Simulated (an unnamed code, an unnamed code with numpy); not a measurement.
# Band extrema and thermoelectric coefficients of AlN (6H polytype, cell built by hand), part 4 of 4

How do electrons and holes move in AlN (6H polytype, cell built by hand)? Find the band edges, their curvature and the transport coefficients against doping.

unnamed code; DFT r2SCAN, scalar-relativistic, plane waves, PAW; PAW set soft_1.

So far. Step 5 (Bands over the whole zone): The path shows an indirect gap of 4.43 eV (valence top at Γ, conduction bottom at M). The least direct gap is 4.85 eV. Step 6 (Effective masses): The refined gap is 4.435 eV, 124 meV under the value on the ground-state mesh, which misses an extremum.

### Step 7. Boltzmann transport at constant relaxation time (continued)

Mean of the diagonal. Seebeck coefficient against p-type doping:

```
p-type doping (cm^-3)  300 K (μV/K)  600 K (μV/K)  900 K (μV/K)
               1.0e17           885           994          1050
               1.0e18           687           795           852
               3.0e18           592           700           757
               1.0e19           489           597           654
               3.0e19           397           502           559
               1.0e20           300           400           456
               3.0e20           218           308           363
               1.0e21           137           212           263
```

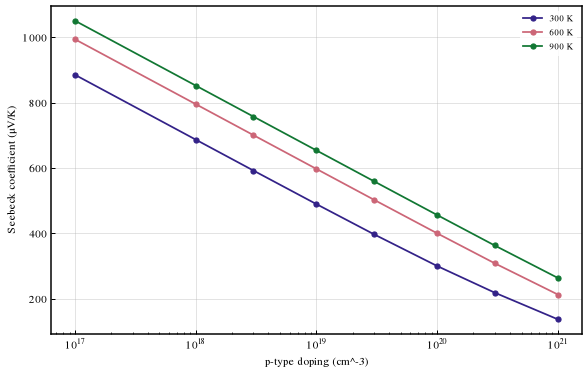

Seebeck coefficient, plotted against p-type doping.

The density of states has structure finer than the step of the table below, so its rows give means over 0.5 eV, whole bins alone (the curve runs from -1.5 to 5.9 eV). Peaks (eV: height): -1.18: 12.0, -0.78: 13.2.

The density of states by energy, zero at the valence-band maximum; means over each step:

```csv
energy (eV),density of states (states/eV/cell)
-1.0,11.2
-0.5,9.07
0.0,1.62
0.5,0
1.0,0
1.5,0
2.0,0
2.5,0
3.0,0
3.5,0
4.0,0
4.5,0.265
5.0,1.03
5.5,1.42
```

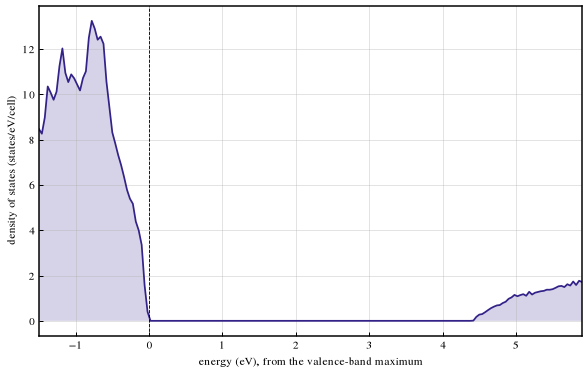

Density of states, plotted against energy.

Settings: bands on 18×18×4 points, 756 star functions (5 a point), sums on 121×121×20; no shift of the gap.

The thermal density-of-states mass of electrons, 1.3 mₑ, agrees with 1.2 mₑ from the curvature and the valley count.

### Step 8. Summary of results

| Property | Result |
| --- | --- |
| gap | 4.435 eV, indirect |
| valence-band maximum | Γ |
| conduction-band minimum | M |
| electron masses (mₑ) | 0.382, 0.516, 0.887 |
| electron valleys | 3 |
| hole masses (mₑ) | 0.254, 5.1, 5.13 |
| Seebeck coefficient at 300 K, n-type 1e19 cm⁻³ (x, y, z) | -310, -310, -327 µV/K |
| Seebeck coefficient at 300 K, p-type 1e19 cm⁻³ (x, y, z) | 525, 525, 417 µV/K |

In words: AlN (6H polytype, cell built by hand) has an indirect gap of 4.43 eV at this level, from Γ to M, with conductivity masses of 0.53 mₑ (from the curvature) for electrons and 0.69 mₑ for holes. The conduction valley is anisotropic: its heaviest mass is 2.3 times its lightest. At 1e20 cm⁻³ and 300 K the power factor over τ is about equal for electrons and holes. Between 1e17 and 1e18 cm⁻³ the Seebeck coefficient of holes falls by 198 µV/K, the (k/e) ln 10 = 198 µV/K a decade of a non-degenerate gas. Semilocal functionals usually give gaps that are too small, and light masses that are too light along with them. The PAW files were made for PBE, whichever functional acts on the valence electrons. The cell was built by hand with ideal stacking and relaxed free-standing, without a substrate.

Measured cost of this study's runs, whether or not they are used above (unnamed code, r2SCAN, AlN, 12 atoms, cutoff 600 eV), all on 4 threads of Arm Neoverse V2, shared host:

| run | k-mesh | dense mesh | runs | wall time |
| --- | --- | --- | --- | --- |
| SCF | 6×6×2 | – | 1 | 4.7 s |
| cell relaxation | 9×9×2 | – | 2 | 18 to 48 s each |
| SCF, dense-mesh levels and bands, from a saved state | 9×9×2 | 18×18×4 | 1 | 46 s |
| SCF and states at listed k-points, from a saved state | 9×9×2 | – | 1 | 50 s |

Each time is that of one step. Some steps read the files of earlier runs, which need not all be listed here.

[Launcher and loader lines and one remark on files are left out of these logs.]

[Logs are printed without paths, hosts, clocks, repeated set-up lines and the standing remarks that a program may print on its own settings, such as how far it seeks lower states.]

[Hosts, paths, dates, database ids (printed as entryN), source tags and the programs' standing remarks are cut or masked in the printed files.]
